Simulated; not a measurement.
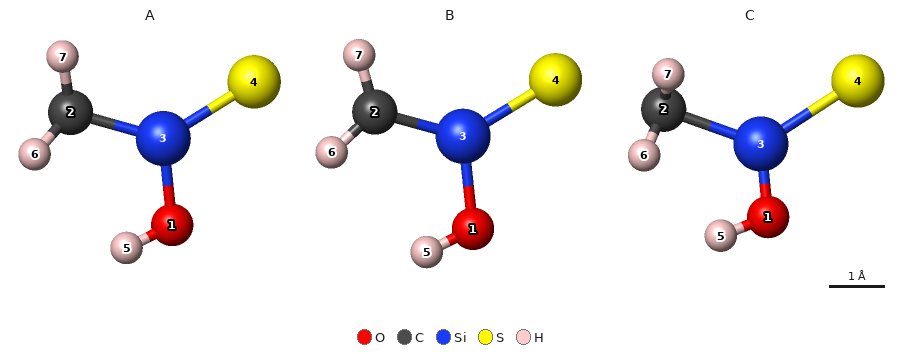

3 geometries from one relaxation of CH$_{3}$OSSi (charge −1), in shuffled order. The picture is a ball-and-stick view, seen at a tilt.



All numbers below come from an electronic-structure code, RKS PBE-D4/def2-SVPD. (force threshold 0.03 eV/Å; at most 250 steps)

Order the frames from highest to lowest energy.

C, A, B. They are steps 0, 2, 8, at +94.3 kcal/mol, +8.56 kcal/mol relative to the last. After 7 accepted moves (8 points after the start) the energy has fallen by 94.3 kcal/mol. Largest force component: 22 eV/Å at the start, 0.013 eV/Å at the end. The line search rejected the trial step at point 4 of the run, counted from 0. H7 moves most after the best rigid fit: 0.48 Å. By element the largest moves are H 0.48 Å, C 0.46 Å, O 0.25 Å, Si 0.16 Å, S 0.05 Å. Near-neighbour distances that change, for instance: Si3–H5 1.862 → 2.244 Å, O1–Si3 1.358 → 1.730 Å, C2–Si3 1.908 → 1.744 Å, Si3–S4 2.160 → 2.029 Å. Bond angles that change, for instance: Si3–C2–H6 93.8° → 122.4°, Si3–C2–H7 98.9° → 121.6°, H6–C2–H7 97.4° → 116.0°.

The run behind this (7 atoms in its input) needed 21 s on 2 threads of Arm Neoverse V2. Launch command: `dft run in.yaml --threads 2 --pin off --events-out ev --progress --plain --max-ram 4352MiB`. The host was shared with other jobs. The program was a development build.
